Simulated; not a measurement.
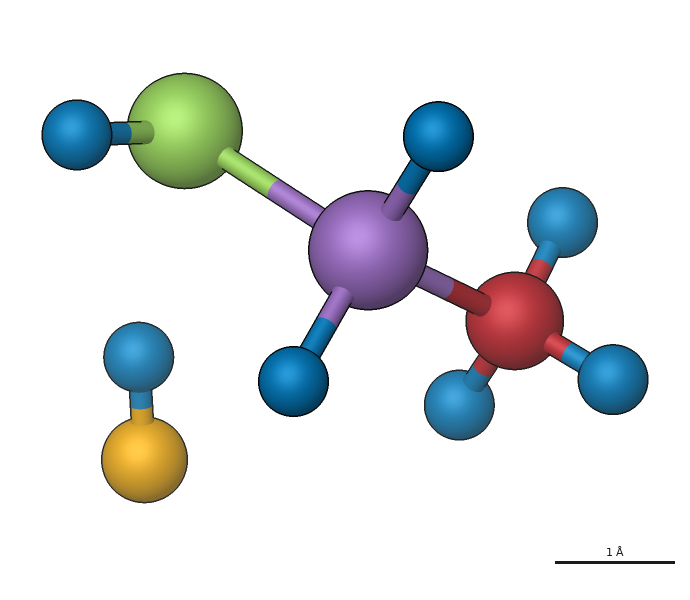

Every bond is drawn as one stick, whatever its order. Colours: silicon purple, fluorine orange, hydrogen blue, carbon red, sulfur green.

The computed structure is the end point of a PBE0-D4/def2-TZVP optimisation.

Identify the structure.

The species is CH7FSSi. Judged by distances it falls into 2 fragments: CH6SSi, HF. This geometry has C1 symmetry. Coordination: 1 Si tetrahedral; 1 C tetrahedral; 1 S bent.

Time and hardware: the PBE0-D4/def2-TZVP run behind this (11 atoms in its input) took 34 s of wall time on 4 threads of Arm Neoverse V2. The host was shared with other jobs. The program was a development build.
